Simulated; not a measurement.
**InCl$_{3}$: molecular dynamics (part 1 of 3)**

The run: molecular dynamics of InCl$_{3}$. Method and program: RKS PBE/def2-SVP.

It belongs to a series of runs on one base structure; here: dynamics from the start. Figures and captions count atoms from 1; the log counts them from 0 in places.

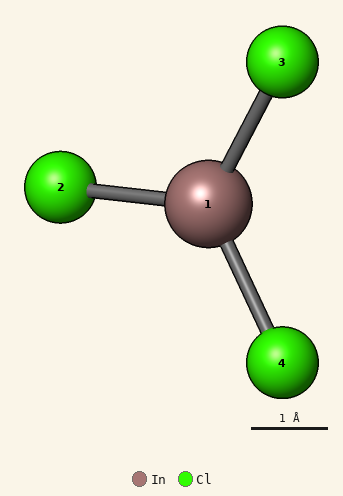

Figure 1. The structure as given in the input (ball-and-stick view, seen at a tilt; atoms are numbered from 1 in the order of the input). Sticks mark near contacts.

Key numbers

| quantity | value |
| --- | --- |
| outcome | finished |
| mean temperature over the second half | 730 K |
| trajectory | 150 steps, 150 fs |
| ensemble | nve |
| temperature in the input | 1500.0 K |
| time step | 1.0 fs |
| potential energy (last step) | −42718.4794 eV |
| mean-field energy (last step) | −42718.4794 eV |
| largest force (length of the vector) (last step) | 1.683 eV/Å |
| hardware | 1 thread of Intel Xeon @ 2.90GHz (Ice Lake), 32 GiB of memory available, shared host |
| wall time | 4.1 min |
| peak memory | 0.13 GiB |

Remarks

So short a trajectory is not equilibrated.

Input file
```yaml
crystal:
  periodic: [false, false, false]
  atoms:
    - { symbol: In, position_ang: [0.0, 0.0, 0.000116] }
    - { symbol: Cl, position_ang: [0.0, 0.0, 2.34242] }
    - { symbol: Cl, position_ang: [2.02807, 0.0, -1.171268] }
    - { symbol: Cl, position_ang: [-2.02807, 0.0, -1.171268] }
basis:
  gaussian: { orbitals: def2-SVP }
hamiltonian:
  xc: pbe
md:
  timestep: 1.0
  n_steps: 150
  ensemble: nve
  temperature: 1500.0
  initial_velocities: maxwell_boltzmann
  seed: 315610
```

Command:
```bash
dft run input.yaml --threads 1 --pin off --max-ram 2048MiB --backend cpu --events-out ev --progress --plain --runs-dir out
```

Output
```
Engine: dft, x86_64-unknown-linux-gnu
Functional definition: PBE
  parameter kappa = 0.804
  parameter beta = 0.06672455060314922
  exchange = pbe_x(kappa = kappa, mu = beta*pi^2/3)
  correlation = pbe_c(beta = beta)
901 factors; their error is unknown
mean field evaluation 1: about -42716.7880 eV, gradient 2.5e1 eV
mean field evaluation 2: about -42711.8207 eV, gradient 4.9e1 eV
mean field evaluation 4: about -42718.6111 eV, gradient 9.5e-1 eV
mean field evaluation 8: about -42718.5716 eV, gradient 5.2e-2 eV
mean field -42718.57162571 eV, -1569.8785515570 hartree, gradient 2.4e-5 eV, S^2 0.000000; 0 other end points of the search recorded, 0 dependent functions left out
the calculation of the forces begins
reference -42718.57166902 eV, -1569.8785531487 hartree; 36, 36 occupied and 44, 44 virtual orbitals, 901 factors
md step     0: t =     0.00 fs  T =  1500.0 K  F+E_penalty+E_count = -42718.57162571 eV  E_kin = 0.387780 eV  conserved = -42718.18384571 eV  (24 SCF iters)
these checks for a lower state are left out or cut short: starts, cluster_reference, orbital_swaps, neighbouring_geometries, increment
901 factors; their error is unknown
mean field evaluation 16: about -42718.6106 eV, gradient 9.7e-1 eV
mean field -42718.56980202 eV, -1569.8784845377 hartree, gradient 8.0e-6 eV, S^2 0.000000; 0 other end points of the search recorded, 0 dependent functions left out
the calculation of the forces begins
reference -42718.56984535 eV, -1569.8784861299 hartree; 36, 36 occupied and 44, 44 virtual orbitals, 901 factors
md step     1: t =     1.00 fs  T =  1492.9 K  F+E_penalty+E_count = -42718.56980202 eV  E_kin = 0.385946 eV  conserved = -42718.18385615 eV  (26 SCF iters)
[... from here on the SCF iterations and repeated set-up lines of each step are left out, up to the last step ...]
md step     2: t =     2.00 fs  T =  1474.2 K  F+E_penalty+E_count = -42718.56497406 eV  E_kin = 0.381111 eV  conserved = -42718.18386306 eV  (26 SCF iters)
md step     3: t =     3.00 fs  T =  1443.6 K  F+E_penalty+E_count = -42718.55707847 eV  E_kin = 0.373212 eV  conserved = -42718.18386644 eV  (26 SCF iters)
md step     4: t =     4.00 fs  T =  1401.2 K  F+E_penalty+E_count = -42718.54611301 eV  E_kin = 0.362248 eV  conserved = -42718.18386539 eV  (26 SCF iters)
md step     5: t =     5.00 fs  T =  1347.2 K  F+E_penalty+E_count = -42718.53214662 eV  E_kin = 0.348287 eV  conserved = -42718.18385922 eV  (26 SCF iters)
md step     6: t =     6.00 fs  T =  1282.2 K  F+E_penalty+E_count = -42718.51532802 eV  E_kin = 0.331480 eV  conserved = -42718.18384761 eV  (26 SCF iters)
md step     7: t =     7.00 fs  T =  1207.1 K  F+E_penalty+E_count = -42718.49589145 eV  E_kin = 0.312062 eV  conserved = -42718.18382990 eV  (26 SCF iters)
md step     8: t =     8.00 fs  T =  1123.1 K  F+E_penalty+E_count = -42718.47416142 eV  E_kin = 0.290355 eV  conserved = -42718.18380658 eV  (26 SCF iters)
md step     9: t =     9.00 fs  T =  1031.9 K  F+E_penalty+E_count = -42718.45055054 eV  E_kin = 0.266773 eV  conserved = -42718.18377756 eV  (26 SCF iters)
md step    10: t =    10.00 fs  T =   935.4 K  F+E_penalty+E_count = -42718.42555647 eV  E_kin = 0.241813 eV  conserved = -42718.18374361 eV  (26 SCF iters)
md step    11: t =    11.00 fs  T =   835.7 K  F+E_penalty+E_count = -42718.39975175 eV  E_kin = 0.216046 eV  conserved = -42718.18370525 eV  (26 SCF iters)
md step    12: t =    12.00 fs  T =   735.4 K  F+E_penalty+E_count = -42718.37377122 eV  E_kin = 0.190107 eV  conserved = -42718.18366412 eV  (26 SCF iters)
md step    13: t =    13.00 fs  T =   637.0 K  F+E_penalty+E_count = -42718.34829140 eV  E_kin = 0.164670 eV  conserved = -42718.18362145 eV  (27 SCF iters)
md step    14: t =    14.00 fs  T =   543.2 K  F+E_penalty+E_count = -42718.32400776 eV  E_kin = 0.140429 eV  conserved = -42718.18357906 eV  (27 SCF iters)
md step    15: t =    15.00 fs  T =   456.7 K  F+E_penalty+E_count = -42718.30160689 eV  E_kin = 0.118068 eV  conserved = -42718.18353880 eV  (27 SCF iters)
md step    16: t =    16.00 fs  T =   380.0 K  F+E_penalty+E_count = -42718.28173717 eV  E_kin = 0.098235 eV  conserved = -42718.18350262 eV  (27 SCF iters)
md step    17: t =    17.00 fs  T =   315.3 K  F+E_penalty+E_count = -42718.26497909 eV  E_kin = 0.081507 eV  conserved = -42718.18347230 eV  (27 SCF iters)
md step    18: t =    18.00 fs  T =   264.5 K  F+E_penalty+E_count = -42718.25181766 eV  E_kin = 0.068368 eV  conserved = -42718.18344938 eV  (24 SCF iters)
md step    19: t =    19.00 fs  T =   228.9 K  F+E_penalty+E_count = -42718.24261886 eV  E_kin = 0.059184 eV  conserved = -42718.18343499 eV  (27 SCF iters)
md step    20: t =    20.00 fs  T =   209.6 K  F+E_penalty+E_count = -42718.23761208 eV  E_kin = 0.054182 eV  conserved = -42718.18342983 eV  (26 SCF iters)
md step    21: t =    21.00 fs  T =   206.7 K  F+E_penalty+E_count = -42718.23687980 eV  E_kin = 0.053446 eV  conserved = -42718.18343401 eV  (27 SCF iters)
md step    22: t =    22.00 fs  T =   220.1 K  F+E_penalty+E_count = -42718.24035563 eV  E_kin = 0.056908 eV  conserved = -42718.18344715 eV  (27 SCF iters)
md step    23: t =    23.00 fs  T =   249.0 K  F+E_penalty+E_count = -42718.24783044 eV  E_kin = 0.064362 eV  conserved = -42718.18346831 eV  (26 SCF iters)
md step    24: t =    24.00 fs  T =   291.9 K  F+E_penalty+E_count = -42718.25896627 eV  E_kin = 0.075470 eV  conserved = -42718.18349620 eV  (27 SCF iters)
md step    25: t =    25.00 fs  T =   347.3 K  F+E_penalty+E_count = -42718.27331652 eV  E_kin = 0.089787 eV  conserved = -42718.18352919 eV  (26 SCF iters)
md step    26: t =    26.00 fs  T =   413.1 K  F+E_penalty+E_count = -42718.29035076 eV  E_kin = 0.106785 eV  conserved = -42718.18356551 eV  (26 SCF iters)
md step    27: t =    27.00 fs  T =   486.9 K  F+E_penalty+E_count = -42718.30948217 eV  E_kin = 0.125879 eV  conserved = -42718.18360338 eV  (26 SCF iters)
md step    28: t =    28.00 fs  T =   566.5 K  F+E_penalty+E_count = -42718.33009531 eV  E_kin = 0.146454 eV  conserved = -42718.18364104 eV  (26 SCF iters)
md step    29: t =    29.00 fs  T =   649.5 K  F+E_penalty+E_count = -42718.35157297 eV  E_kin = 0.167896 eV  conserved = -42718.18367698 eV  (26 SCF iters)
md step    30: t =    30.00 fs  T =   733.4 K  F+E_penalty+E_count = -42718.37331984 eV  E_kin = 0.189610 eV  conserved = -42718.18371007 eV  (26 SCF iters)
md step    31: t =    31.00 fs  T =   816.3 K  F+E_penalty+E_count = -42718.39478194 eV  E_kin = 0.211043 eV  conserved = -42718.18373936 eV  (26 SCF iters)
md step    32: t =    32.00 fs  T =   896.2 K  F+E_penalty+E_count = -42718.41546155 eV  E_kin = 0.231697 eV  conserved = -42718.18376419 eV  (25 SCF iters)
md step    33: t =    33.00 fs  T =   971.5 K  F+E_penalty+E_count = -42718.43492721 eV  E_kin = 0.251143 eV  conserved = -42718.18378422 eV  (26 SCF iters)
md step    34: t =    34.00 fs  T =  1040.6 K  F+E_penalty+E_count = -42718.45281917 eV  E_kin = 0.269020 eV  conserved = -42718.18379947 eV  (25 SCF iters)
md step    35: t =    35.00 fs  T =  1102.6 K  F+E_penalty+E_count = -42718.46885072 eV  E_kin = 0.285041 eV  conserved = -42718.18381011 eV  (26 SCF iters)
md step    36: t =    36.00 fs  T =  1156.5 K  F+E_penalty+E_count = -42718.48280664 eV  E_kin = 0.298990 eV  conserved = -42718.18381646 eV  (26 SCF iters)
md step    37: t =    37.00 fs  T =  1201.9 K  F+E_penalty+E_count = -42718.49453901 eV  E_kin = 0.310720 eV  conserved = -42718.18381896 eV  (24 SCF iters)
md step    38: t =    38.00 fs  T =  1238.4 K  F+E_penalty+E_count = -42718.50396142 eV  E_kin = 0.320143 eV  conserved = -42718.18381835 eV  (26 SCF iters)
md step    39: t =    39.00 fs  T =  1265.8 K  F+E_penalty+E_count = -42718.51104102 eV  E_kin = 0.327226 eV  conserved = -42718.18381465 eV  (26 SCF iters)
md step    40: t =    40.00 fs  T =  1284.2 K  F+E_penalty+E_count = -42718.51579238 eV  E_kin = 0.331984 eV  conserved = -42718.18380852 eV  (27 SCF iters)
md step    41: t =    41.00 fs  T =  1293.8 K  F+E_penalty+E_count = -42718.51826937 eV  E_kin = 0.334469 eV  conserved = -42718.18380065 eV  (27 SCF iters)
md step    42: t =    42.00 fs  T =  1294.9 K  F+E_penalty+E_count = -42718.51855744 eV  E_kin = 0.334766 eV  conserved = -42718.18379118 eV  (27 SCF iters)
md step    43: t =    43.00 fs  T =  1288.1 K  F+E_penalty+E_count = -42718.51676781 eV  E_kin = 0.332987 eV  conserved = -42718.18378084 eV  (27 SCF iters)
md step    44: t =    44.00 fs  T =  1273.6 K  F+E_penalty+E_count = -42718.51303020 eV  E_kin = 0.329261 eV  conserved = -42718.18376967 eV  (27 SCF iters)
md step    45: t =    45.00 fs  T =  1252.2 K  F+E_penalty+E_count = -42718.50748831 eV  E_kin = 0.323730 eV  conserved = -42718.18375789 eV  (27 SCF iters)
md step    46: t =    46.00 fs  T =  1224.5 K  F+E_penalty+E_count = -42718.50029570 eV  E_kin = 0.316549 eV  conserved = -42718.18374622 eV  (27 SCF iters)
md step    47: t =    47.00 fs  T =  1190.9 K  F+E_penalty+E_count = -42718.49161114 eV  E_kin = 0.307876 eV  conserved = -42718.18373497 eV  (27 SCF iters)
md step    48: t =    48.00 fs  T =  1152.2 K  F+E_penalty+E_count = -42718.48159517 eV  E_kin = 0.297872 eV  conserved = -42718.18372318 eV  (27 SCF iters)
md step    49: t =    49.00 fs  T =  1109.0 K  F+E_penalty+E_count = -42718.47041117 eV  E_kin = 0.286699 eV  conserved = -42718.18371181 eV  (27 SCF iters)
md step    50: t =    50.00 fs  T =  1061.9 K  F+E_penalty+E_count = -42718.45822074 eV  E_kin = 0.274520 eV  conserved = -42718.18370062 eV  (27 SCF iters)
md step    51: t =    51.00 fs  T =  1011.5 K  F+E_penalty+E_count = -42718.44518422 eV  E_kin = 0.261494 eV  conserved = -42718.18368976 eV  (27 SCF iters)
md step    52: t =    52.00 fs  T =   958.5 K  F+E_penalty+E_count = -42718.43145922 eV  E_kin = 0.247780 eV  conserved = -42718.18367917 eV  (27 SCF iters)
md step    53: t =    53.00 fs  T =   903.3 K  F+E_penalty+E_count = -42718.41720043 eV  E_kin = 0.233531 eV  conserved = -42718.18366908 eV  (27 SCF iters)
md step    54: t =    54.00 fs  T =   846.7 K  F+E_penalty+E_count = -42718.40255829 eV  E_kin = 0.218899 eV  conserved = -42718.18365928 eV  (27 SCF iters)
md step    55: t =    55.00 fs  T =   789.2 K  F+E_penalty+E_count = -42718.38767927 eV  E_kin = 0.204029 eV  conserved = -42718.18364977 eV  (25 SCF iters)
md step    56: t =    56.00 fs  T =   731.3 K  F+E_penalty+E_count = -42718.37270537 eV  E_kin = 0.189065 eV  conserved = -42718.18364078 eV  (27 SCF iters)
md step    57: t =    57.00 fs  T =   673.6 K  F+E_penalty+E_count = -42718.35777324 eV  E_kin = 0.174141 eV  conserved = -42718.18363206 eV  (27 SCF iters)
md step    58: t =    58.00 fs  T =   616.6 K  F+E_penalty+E_count = -42718.34301467 eV  E_kin = 0.159391 eV  conserved = -42718.18362372 eV  (27 SCF iters)
md step    59: t =    59.00 fs  T =   560.7 K  F+E_penalty+E_count = -42718.32855609 eV  E_kin = 0.144940 eV  conserved = -42718.18361590 eV  (27 SCF iters)
md step    60: t =    60.00 fs  T =   506.4 K  F+E_penalty+E_count = -42718.31451799 eV  E_kin = 0.130910 eV  conserved = -42718.18360841 eV  (27 SCF iters)
md step    61: t =    61.00 fs  T =   454.2 K  F+E_penalty+E_count = -42718.30101550 eV  E_kin = 0.117414 eV  conserved = -42718.18360149 eV  (27 SCF iters)
md step    62: t =    62.00 fs  T =   404.5 K  F+E_penalty+E_count = -42718.28815718 eV  E_kin = 0.104562 eV  conserved = -42718.18359484 eV  (27 SCF iters)
md step    63: t =    63.00 fs  T =   357.6 K  F+E_penalty+E_count = -42718.27604592 eV  E_kin = 0.092457 eV  conserved = -42718.18358872 eV  (27 SCF iters)
md step    64: t =    64.00 fs  T =   314.1 K  F+E_penalty+E_count = -42718.26477772 eV  E_kin = 0.081195 eV  conserved = -42718.18358296 eV  (27 SCF iters)
md step    65: t =    65.00 fs  T =   274.1 K  F+E_penalty+E_count = -42718.25444207 eV  E_kin = 0.070864 eV  conserved = -42718.18357766 eV  (27 SCF iters)
md step    66: t =    66.00 fs  T =   238.1 K  F+E_penalty+E_count = -42718.24512141 eV  E_kin = 0.061549 eV  conserved = -42718.18357287 eV  (27 SCF iters)
md step    67: t =    67.00 fs  T =   206.3 K  F+E_penalty+E_count = -42718.23689073 eV  E_kin = 0.053322 eV  conserved = -42718.18356855 eV  (27 SCF iters)
md step    68: t =    68.00 fs  T =   178.9 K  F+E_penalty+E_count = -42718.22981755 eV  E_kin = 0.046253 eV  conserved = -42718.18356477 eV  (27 SCF iters)
md step    69: t =    69.00 fs  T =   156.3 K  F+E_penalty+E_count = -42718.22396127 eV  E_kin = 0.040400 eV  conserved = -42718.18356150 eV  (27 SCF iters)
md step    70: t =    70.00 fs  T =   138.5 K  F+E_penalty+E_count = -42718.21937309 eV  E_kin = 0.035814 eV  conserved = -42718.18355878 eV  (27 SCF iters)
md step    71: t =    71.00 fs  T =   125.9 K  F+E_penalty+E_count = -42718.21609549 eV  E_kin = 0.032539 eV  conserved = -42718.18355664 eV  (27 SCF iters)
md step    72: t =    72.00 fs  T =   118.4 K  F+E_penalty+E_count = -42718.21416190 eV  E_kin = 0.030607 eV  conserved = -42718.18355511 eV  (27 SCF iters)
md step    73: t =    73.00 fs  T =   116.2 K  F+E_penalty+E_count = -42718.21359625 eV  E_kin = 0.030042 eV  conserved = -42718.18355421 eV  (28 SCF iters)
md step    74: t =    74.00 fs  T =   119.4 K  F+E_penalty+E_count = -42718.21441259 eV  E_kin = 0.030859 eV  conserved = -42718.18355397 eV  (25 SCF iters)
md step    75: t =    75.00 fs  T =   127.9 K  F+E_penalty+E_count = -42718.21661465 eV  E_kin = 0.033060 eV  conserved = -42718.18355442 eV  (28 SCF iters)
md step    76: t =    76.00 fs  T =   141.7 K  F+E_penalty+E_count = -42718.22019535 eV  E_kin = 0.036640 eV  conserved = -42718.18355563 eV  (28 SCF iters)
md step    77: t =    77.00 fs  T =   160.8 K  F+E_penalty+E_count = -42718.22513607 eV  E_kin = 0.041579 eV  conserved = -42718.18355741 eV  (28 SCF iters)
md step    78: t =    78.00 fs  T =   185.1 K  F+E_penalty+E_count = -42718.23140702 eV  E_kin = 0.047847 eV  conserved = -42718.18356015 eV  (27 SCF iters)
md step    79: t =    79.00 fs  T =   214.3 K  F+E_penalty+E_count = -42718.23896561 eV  E_kin = 0.055402 eV  conserved = -42718.18356371 eV  (27 SCF iters)
md step    80: t =    80.00 fs  T =   248.3 K  F+E_penalty+E_count = -42718.24775668 eV  E_kin = 0.064189 eV  conserved = -42718.18356816 eV  (27 SCF iters)
md step    81: t =    81.00 fs  T =   286.8 K  F+E_penalty+E_count = -42718.25771182 eV  E_kin = 0.074138 eV  conserved = -42718.18357350 eV  (28 SCF iters)
md step    82: t =    82.00 fs  T =   329.4 K  F+E_penalty+E_count = -42718.26874902 eV  E_kin = 0.085169 eV  conserved = -42718.18357972 eV  (27 SCF iters)
md step    83: t =    83.00 fs  T =   375.9 K  F+E_penalty+E_count = -42718.28077243 eV  E_kin = 0.097186 eV  conserved = -42718.18358686 eV  (27 SCF iters)
md step    84: t =    84.00 fs  T =   425.8 K  F+E_penalty+E_count = -42718.29367215 eV  E_kin = 0.110077 eV  conserved = -42718.18359502 eV  (27 SCF iters)
md step    85: t =    85.00 fs  T =   478.6 K  F+E_penalty+E_count = -42718.30732400 eV  E_kin = 0.123720 eV  conserved = -42718.18360409 eV  (27 SCF iters)
md step    86: t =    86.00 fs  T =   533.7 K  F+E_penalty+E_count = -42718.32159005 eV  E_kin = 0.137976 eV  conserved = -42718.18361413 eV  (27 SCF iters)
md step    87: t =    87.00 fs  T =   590.6 K  F+E_penalty+E_count = -42718.33631860 eV  E_kin = 0.152694 eV  conserved = -42718.18362503 eV  (27 SCF iters)
md step    88: t =    88.00 fs  T =   648.7 K  F+E_penalty+E_count = -42718.35134525 eV  E_kin = 0.167708 eV  conserved = -42718.18363685 eV  (27 SCF iters)
md step    89: t =    89.00 fs  T =   707.3 K  F+E_penalty+E_count = -42718.36649337 eV  E_kin = 0.182844 eV  conserved = -42718.18364946 eV  (27 SCF iters)
```
